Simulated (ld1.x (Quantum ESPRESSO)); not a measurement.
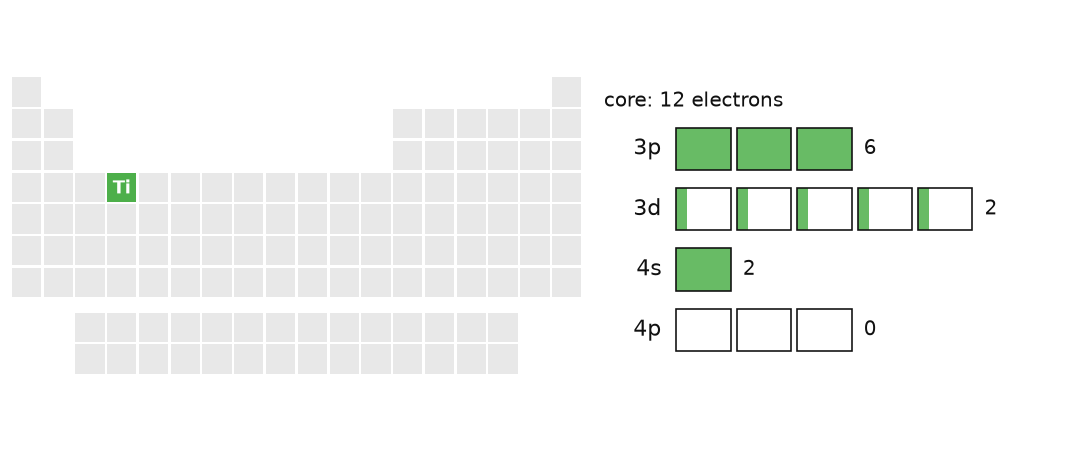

Left, the place of titanium in the periodic table; right, the valence shells of the reference configuration: a box for each of the 2l + 1 orbitals, shaded by the share of the shell that is filled, with the electron count at the right.

## Run report: Ti, pseudopotential generation (part 1 of 2)

Titanium (Ti, Z = 22), core [Ne] 3s2, reference valence 3p6 3d2 4s2 4p0, valence charge 10. Computed at this level: TM potential, BP86, non-relativistic, made with ld1.x (Quantum ESPRESSO) 7.5.

### Input
```
 &input
   title='Ti', zed=22., rel=0, dft='BP', iswitch=3,
   config='[Ar] 3d2 4s2 4p0',
   nld=3, rlderiv=3.30, eminld=-5.0, emaxld=5.0, deld=0.02
 /
 &inputp
   pseudotype=2, tm=.true., lloc=-2, rcloc=1.35,
   nlcc=.false.,
   file_pseudopw='Ti.UPF', file_wfcaegen='ae.wfc', file_wfcncgen='nc.wfc', file_beta='beta', file_chi='chi'
 /
3
4S  1  0   2.00   0.00  3.05  3.05  0.0
3P  2  1   6.00   0.00  1.70  1.70  0.0
3D  3  2   2.00   0.00  2.20  2.20  0.0
 &test
   configts(1)='3p6 3d2 4s2 4p0'
 /
```

### Input of the test run
```
 &input
   title='Ti', zed=22., rel=0, dft='BP', iswitch=2,
   config='[Ar] 3d2 4s2 4p0'
 /
 &test
   file_pseudo='Ti.UPF', nconf=8,
   configts(1)='3p6 3d2 4s2 4p0',
   configts(2)='3p6 3d2 4s1 4p0',
   configts(3)='3p6 3d2 4s0 4p0',
   configts(4)='3p6 3d1 4s0 4p0',
   configts(5)='3p6 3d0 4s0 4p0',
   configts(6)='3p5 3d2 4s2 4p0',
   configts(7)='3p6 3d1 4s2 4p1',
   configts(8)='3p6 3d2.5 4s1.5 4p0'
 /
```

Launched with:
```bash
ld1.x < Ti.in > Ti.out
```

### Output
```
     Program LD1 v.7.5
     --------------------------- All-electron run ----------------------------

     Ti

     atomic number is 22.00
     dft =BP   lsd =0 sic =0 latt =0  beta=0.20 tr2=1.0E-14
     Exchange-correlation= BP
                           (   1   1   1   1   0   0   0)
     mesh =1177 r(mesh) = 100.37945 a.u. xmin = -7.00 dx = 0.01250
     1 Ry =  13.60569312 eV

     n l     nl                  e(Ry)          e(Ha)          e(eV)
     1 0     1S 1( 2.00)      -355.6319      -177.8160     -4838.6187
     2 0     2S 1( 2.00)       -39.0453       -19.5227      -531.2390
     2 1     2P 1( 6.00)       -32.6137       -16.3069      -443.7321
     3 0     3S 1( 2.00)        -4.5477        -2.2739       -61.8747
     3 1     3P 1( 6.00)        -2.8565        -1.4282       -38.8646
     3 2     3D 1( 2.00)        -0.3339        -0.1670        -4.5433
     4 0     4S 1( 2.00)        -0.3353        -0.1676        -4.5616
     4 1     4P 1( 0.00)        -0.1154        -0.0577        -1.5708

     final scf error:  3.7E-15 reached in  28 iterations

     Etot =   -1698.840965 Ry,    -849.420483 Ha,  -23113.908835 eV

     Ekin =    1697.260056 Ry,     848.630028 Ha,   23092.399466 eV
     Encl =   -4022.965919 Ry,   -2011.482959 Ha,  -54735.239737 eV
     Eh   =     710.886180 Ry,     355.443090 Ha,    9672.099215 eV
     Exc  =     -84.021282 Ry,     -42.010641 Ha,   -1143.167778 eV

     normalization and overlap integrals

     s(1S/1S) =  1.000000  <r> =   0.0702  <r2> =    0.0066  r(max) =   0.0460
     s(2S/2S) =  1.000000  <r> =   0.3276  <r2> =    0.1268  r(max) =   0.2716
     s(2P/2P) =  1.000000  <r> =   0.2909  <r2> =    0.1043  r(max) =   0.2196
     s(3S/3S) =  1.000000  <r> =   1.0141  <r2> =    1.1866  r(max) =   0.8794
     s(3P/3P) =  1.000000  <r> =   1.0886  <r2> =    1.3978  r(max) =   0.9016
     s(3D/3D) =  1.000000  <r> =   1.6027  <r2> =    3.4973  r(max) =   0.9719
     s(4S/4S) =  1.000000  <r> =   3.5178  <r2> =   14.2530  r(max) =   2.9196
     s(4P/4P) =  1.000000  <r> =   4.7611  <r2> =   26.6580  r(max) =   3.7960

     ------------------------ End of All-electron run ------------------------

     --------------------- Generating NC pseudopotential ---------------------

      Generating local potential from pseudized AE potential:
      Matching radius rcloc =   1.3500
      Enforcing V''(0)=0 (lloc=-2)

      Local pseudo, rcloc= 1.362 Estimated cut-off energy=    17.00 Ry

      Wfc   4S  rcut= 3.031  Using Troullier-Martins method

      Wfc   3P  rcut= 1.706  Using Troullier-Martins method

      Wfc   3D  rcut= 2.190  Using Troullier-Martins method

     ------------------- End of pseudopotential generation -------------------

     --------------------------- All-electron run ----------------------------

     Ti

     atomic number is 22.00
     dft =BP   lsd =0 sic =0 latt =0  beta=0.20 tr2=1.0E-14
     Exchange-correlation= BP
                           (   1   1   1   1   0   0   0)
     mesh =1177 r(mesh) = 100.37945 a.u. xmin = -7.00 dx = 0.01250
     1 Ry =  13.60569312 eV

     n l     nl                  e(Ry)          e(Ha)          e(eV)
     1 0     1S 1( 2.00)      -355.6319      -177.8160     -4838.6187
     2 0     2S 1( 2.00)       -39.0453       -19.5227      -531.2390
     2 1     2P 1( 6.00)       -32.6137       -16.3069      -443.7321
     3 0     3S 1( 2.00)        -4.5477        -2.2739       -61.8747
     3 1     3P 1( 6.00)        -2.8565        -1.4282       -38.8646
     3 2     3D 1( 2.00)        -0.3339        -0.1670        -4.5433
     4 0     4S 1( 2.00)        -0.3353        -0.1676        -4.5616
     4 1     4P 1( 0.00)        -0.1154        -0.0577        -1.5708

     final scf error:  3.7E-15 reached in  28 iterations

     Etot =   -1698.840965 Ry,    -849.420483 Ha,  -23113.908835 eV

     Ekin =    1697.260056 Ry,     848.630028 Ha,   23092.399466 eV
     Encl =   -4022.965919 Ry,   -2011.482959 Ha,  -54735.239737 eV
     Eh   =     710.886180 Ry,     355.443090 Ha,    9672.099215 eV
     Exc  =     -84.021282 Ry,     -42.010641 Ha,   -1143.167778 eV

     normalization and overlap integrals

     s(1S/1S) =  1.000000  <r> =   0.0702  <r2> =    0.0066  r(max) =   0.0460
     s(2S/2S) =  1.000000  <r> =   0.3276  <r2> =    0.1268  r(max) =   0.2716
     s(2P/2P) =  1.000000  <r> =   0.2909  <r2> =    0.1043  r(max) =   0.2196
     s(3S/3S) =  1.000000  <r> =   1.0141  <r2> =    1.1866  r(max) =   0.8794
     s(3P/3P) =  1.000000  <r> =   1.0886  <r2> =    1.3978  r(max) =   0.9016
     s(3D/3D) =  1.000000  <r> =   1.6027  <r2> =    3.4973  r(max) =   0.9719
     s(4S/4S) =  1.000000  <r> =   3.5178  <r2> =   14.2530  r(max) =   2.9196
     s(4P/4P) =  1.000000  <r> =   4.7611  <r2> =   26.6580  r(max) =   3.7960

     ------------------------ End of All-electron run ------------------------

     Computing logarithmic derivative in   3.28783
     Message from routine run_pseudo:
     Warning: convergence not achieved
     Computing logarithmic derivative in   3.28783
     Computing the partial wave expansion
     R is outside the sphere for l=    0 j= 0.00
     R is outside the sphere for l=    1 j= 0.00
     R is outside the sphere for l=    2 j= 0.00

     ---------------------- Testing the pseudopotential ----------------------

     Ti

     atomic number is 22.00   valence charge is 10.00
     dft =BP   lsd =0 sic =0 latt =0  beta=0.20 tr2=1.0E-14
     mesh =1177 r(mesh) = 100.37945 xmin = -7.00 dx = 0.01250

     n l     nl             e AE (Ry)        e PS (Ry)    De AE-PS (Ry)
     2 1     3P   1( 6.00)       -2.85650       -2.85650        0.00000
     3 2     3D   1( 2.00)       -0.33392       -0.33392       -0.00000
     1 0     4S   1( 2.00)       -0.33527       -0.33527        0.00000
     3 1     4P   1( 0.00)       -0.11545       -0.11531       -0.00014

     eps = 3.7E-12  iter =201

     Etot =   -1698.840965 Ry,    -849.420483 Ha,  -23113.908835 eV
     Etotps =   -74.734218 Ry,     -37.367109 Ha,   -1016.810837 eV

     Ekin =      40.325186 Ry,      20.162593 Ha,     548.652107 eV
     Encl =    -152.629553 Ry,     -76.314776 Ha,   -2076.630857 eV
     Ehrt =      59.310661 Ry,      29.655331 Ha,     806.962657 eV
     Ecxc =     -10.389425 Ry,      -5.194712 Ha,    -141.355327 eV
     Epseu=     -11.351088 Ry,      -5.675544 Ha,    -154.439417 eV

     ---------------------- End of pseudopotential test ----------------------
```

### Output of the test run (extracts)
```
     ---------------------- Testing the pseudopotential ----------------------

     Ti

     atomic number is 22.00   valence charge is 10.00
     dft =BP   lsd =0 sic =0 latt =0  beta=0.20 tr2=1.0E-14
     mesh =1177 r(mesh) = 100.37945 xmin = -7.00 dx = 0.01250

     n l     nl             e AE (Ry)        e PS (Ry)    De AE-PS (Ry)
     2 1     3P   1( 6.00)       -2.85650       -2.85650        0.00000
     3 2     3D   1( 2.00)       -0.33392       -0.33392       -0.00000
     1 0     4S   1( 2.00)       -0.33527       -0.33527        0.00000
     3 1     4P   1( 0.00)       -0.11545       -0.11531       -0.00014

     eps = 2.9E-12  iter =201

     Etot =   -1698.840965 Ry,    -849.420482 Ha,  -23113.908834 eV
     Etotps =   -74.734218 Ry,     -37.367109 Ha,   -1016.810837 eV

     Ekin =      40.325186 Ry,      20.162593 Ha,     548.652107 eV
     Encl =    -152.629553 Ry,     -76.314776 Ha,   -2076.630857 eV
     Ehrt =      59.310661 Ry,      29.655331 Ha,     806.962657 eV
     Ecxc =     -10.389425 Ry,      -5.194712 Ha,    -141.355327 eV
     Epseu=     -11.351088 Ry,      -5.675544 Ha,    -154.439417 eV

     ---------------------- End of pseudopotential test ----------------------

     ---------------------- Testing the pseudopotential ----------------------

     Ti

     atomic number is 22.00   valence charge is 10.00
     dft =BP   lsd =0 sic =0 latt =0  beta=0.20 tr2=1.0E-14
     mesh =1177 r(mesh) = 100.37945 xmin = -7.00 dx = 0.01250

     n l     nl             e AE (Ry)        e PS (Ry)    De AE-PS (Ry)
     2 1     3P   1( 6.00)       -3.39339       -3.38997       -0.00342
     3 2     3D   1( 2.00)       -0.85741       -0.85647       -0.00095
     1 0     4S   1( 1.00)       -0.76962       -0.77009        0.00047
     3 1     4P   1( 0.00)       -0.49613       -0.49578       -0.00036

     eps = 9.5E-15  iter = 64

     Etot =   -1698.292845 Ry,    -849.146422 Ha,  -23106.451277 eV
     Etotps =   -74.185899 Ry,     -37.092949 Ha,   -1009.350572 eV
     dEtot_ae =       0.548120 Ry
     dEtot_ps =       0.548319 Ry,   Delta E=      -0.000199 Ry

     Ekin =      40.653610 Ry,      20.326805 Ha,     553.120539 eV
     Encl =    -147.358869 Ry,     -73.679434 Ha,   -2004.919549 eV
     Ehrt =      54.322658 Ry,      27.161329 Ha,     739.097417 eV
     Ecxc =     -10.073056 Ry,      -5.036528 Ha,    -137.050905 eV
     Epseu=     -11.730242 Ry,      -5.865121 Ha,    -159.598073 eV

     ---------------------- End of pseudopotential test ----------------------

     ---------------------- Testing the pseudopotential ----------------------

     Ti

     atomic number is 22.00   valence charge is 10.00
     dft =BP   lsd =0 sic =0 latt =0  beta=0.20 tr2=1.0E-14
     mesh =1177 r(mesh) = 100.37945 xmin = -7.00 dx = 0.01250

     n l     nl             e AE (Ry)        e PS (Ry)    De AE-PS (Ry)
     2 1     3P   1( 6.00)       -4.01833       -4.00722       -0.01111  !
     3 2     3D   1( 2.00)       -1.45808       -1.45377       -0.00431
     1 0     4S   1( 0.00)       -1.21213       -1.21352        0.00138
     3 1     4P   1( 0.00)       -0.88566       -0.88504       -0.00062

     eps = 9.4E-15  iter = 11

     Etot =   -1697.296219 Ry,    -848.648109 Ha,  -23092.891494 eV
     Etotps =   -73.188363 Ry,     -36.594181 Ha,    -995.778401 eV
     dEtot_ae =       1.544746 Ry
     dEtot_ps =       1.545856 Ry,   Delta E=      -0.001110 Ry

     Ekin =      41.078443 Ry,      20.539222 Ha,     558.900695 eV
     Encl =    -141.263724 Ry,     -70.631862 Ha,   -1921.990881 eV
     Ehrt =      49.104229 Ry,      24.552115 Ha,     668.097071 eV
     Ecxc =      -9.773511 Ry,      -4.886756 Ha,    -132.975397 eV
     Epseu=     -12.333799 Ry,      -6.166900 Ha,    -167.809889 eV

     ---------------------- End of pseudopotential test ----------------------

     ---------------------- Testing the pseudopotential ----------------------

     Ti

     atomic number is 22.00   valence charge is 10.00
     dft =BP   lsd =0 sic =0 latt =0  beta=0.20 tr2=1.0E-14
     mesh =1177 r(mesh) = 100.37945 xmin = -7.00 dx = 0.01250

     n l     nl             e AE (Ry)        e PS (Ry)    De AE-PS (Ry)
     2 1     3P   1( 6.00)       -5.20989       -5.18789       -0.02200  !
     3 2     3D   1( 1.00)       -2.56534       -2.53407       -0.03128  !
     1 0     4S   1( 0.00)       -1.89354       -1.89354        0.00000
     3 1     4P   1( 0.00)       -1.49675       -1.49421       -0.00254

     eps = 2.8E-15  iter =  7

     Etot =   -1695.302230 Ry,    -847.651115 Ha,  -23065.761887 eV
     Etotps =   -71.209234 Ry,     -35.604617 Ha,    -968.850984 eV
     dEtot_ae =       3.538735 Ry
     dEtot_ps =       3.524984 Ry,   Delta E=       0.013751 Ry

     Ekin =      37.014656 Ry,      18.507328 Ha,     503.610052 eV
     Encl =    -128.436770 Ry,     -64.218385 Ha,   -1747.471273 eV
     Ehrt =      40.106145 Ry,      20.053072 Ha,     545.671898 eV
     Ecxc =      -8.763948 Ry,      -4.381974 Ha,    -119.239586 eV
     Epseu=     -11.129317 Ry,      -5.564659 Ha,    -151.422076 eV

     ---------------------- End of pseudopotential test ----------------------

     ---------------------- Testing the pseudopotential ----------------------

     Ti

     atomic number is 22.00   valence charge is 10.00
     dft =BP   lsd =0 sic =0 latt =0  beta=0.20 tr2=1.0E-14
     mesh =1177 r(mesh) = 100.37945 xmin = -7.00 dx = 0.01250

     n l     nl             e AE (Ry)        e PS (Ry)    De AE-PS (Ry)
     2 1     3P   1( 6.00)       -6.57192       -6.51052       -0.06140  !
     3 2     3D   1( 0.00)       -3.86210       -3.75942       -0.10268  !
     1 0     4S   1( 0.00)       -2.68386       -2.68386        0.00000
     3 1     4P   1( 0.00)       -2.22409       -2.21314       -0.01095  !

     eps = 3.6E-17  iter =  7

     Etot =   -1692.102669 Ry,    -846.051334 Ha,  -23022.229647 eV
     Etotps =   -68.072218 Ry,     -34.036109 Ha,    -926.169712 eV
     dEtot_ae =       6.738296 Ry
     dEtot_ps =       6.662000 Ry,   Delta E=       0.076296 Ry

     Ekin =      31.477510 Ry,      15.738755 Ha,     428.273339 eV
     Encl =    -113.853702 Ry,     -56.926851 Ha,   -1549.058527 eV
     Ehrt =      31.215017 Ry,      15.607509 Ha,     424.701946 eV
     Ecxc =      -7.601555 Ry,      -3.800777 Ha,    -103.424422 eV
     Epseu=      -9.309489 Ry,      -4.654744 Ha,    -126.662047 eV

     ---------------------- End of pseudopotential test ----------------------

     ---------------------- Testing the pseudopotential ----------------------

     Ti

     atomic number is 22.00   valence charge is 10.00
     dft =BP   lsd =0 sic =0 latt =0  beta=0.20 tr2=1.0E-14
     mesh =1177 r(mesh) = 100.37945 xmin = -7.00 dx = 0.01250

     n l     nl             e AE (Ry)        e PS (Ry)    De AE-PS (Ry)
     2 1     3P   1( 5.00)       -3.88471       -0.01222       -3.87249  !
     3 2     3D   1( 2.00)       -1.26533       -0.00076       -1.26456  !
     1 0     4S   1( 2.00)       -0.89750       -0.01241       -0.88509  !
     3 1     4P   1( 0.00)       -0.58540       -0.58540        0.00000

     eps = 5.5E-15  iter =101

     Etot =   -1695.489991 Ry,    -847.744996 Ha,  -23068.316515 eV
     Etotps =    -0.087451 Ry,      -0.043725 Ha,      -1.189830 eV
     dEtot_ae =       3.350974 Ry
     dEtot_ps =      74.646767 Ry,   Delta E=     -71.295793 Ry

     Ekin =      -0.087451 Ry,      -0.043725 Ha,      -1.189830 eV
     Encl =       0.000000 Ry,       0.000000 Ha,       0.000000 eV
     Ehrt =       0.000000 Ry,       0.000000 Ha,       0.000000 eV
     Ecxc =       0.000000 Ry,       0.000000 Ha,       0.000000 eV

     ---------------------- End of pseudopotential test ----------------------
```

(Continued in part 2.) Outcome of the run: generated, with a ghost state.

The run behind this took 3.4 s of wall time on one thread (processor not recorded).
